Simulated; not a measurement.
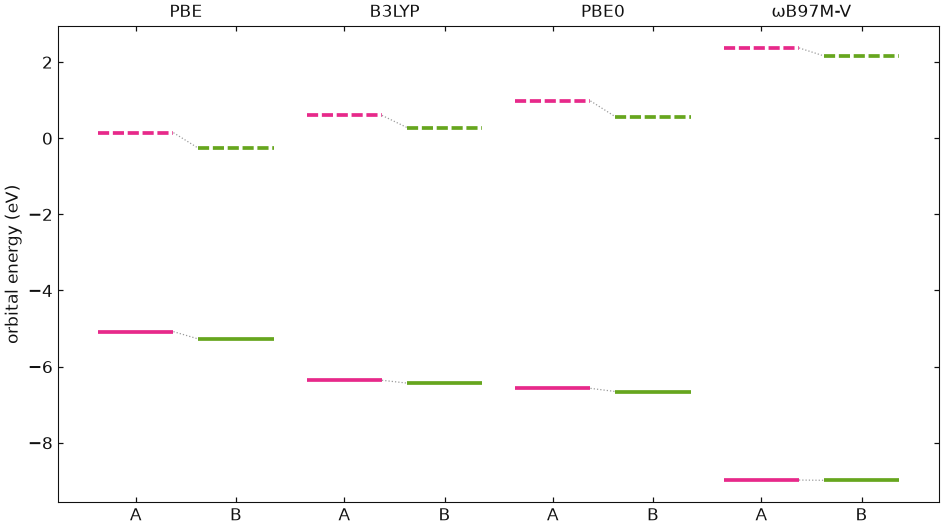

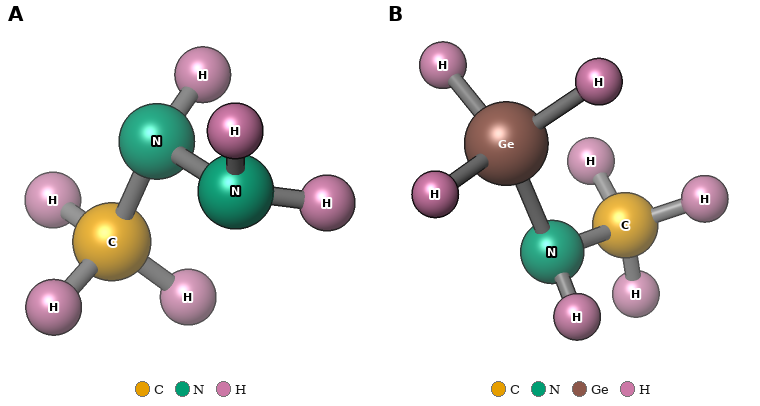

One change: A, CH₆N₂ (SMILES CNN), becomes B, CH₇GeN (SMILES C[NH][GeH3]). NH₂ on N is replaced by GeH₃. HOMO (solid) and LUMO (dashed) computed in def2-TZVPP at PBE0-D4/def2-TZVP geometries, both minima by their frequencies, gas phase. Empty levels above zero depend strongly on the basis.

Q: What does the change do to HOMO and LUMO?

A: PBE: the HOMO falls by 0.19 eV, the LUMO falls by 0.41 eV, and the separation goes from 5.23 to 5.01 eV. B3LYP: the HOMO falls by 0.07 eV, the LUMO falls by 0.32 eV, and the separation goes from 6.96 to 6.71 eV. PBE0: the HOMO falls by 0.08 eV, the LUMO falls by 0.42 eV, and the separation goes from 7.55 to 7.22 eV. ωB97M-V: the HOMO hardly moves, the LUMO falls by 0.21 eV, and the separation goes from 11.35 to 11.15 eV.

Q: Do the functionals agree on the effect?

A: They agree on the direction for both levels; the HOMO shift lies between −0.19 and −0.01 eV and the LUMO shift between −0.42 and −0.21 eV, while the separations themselves differ by up to 6.1 eV between functionals.
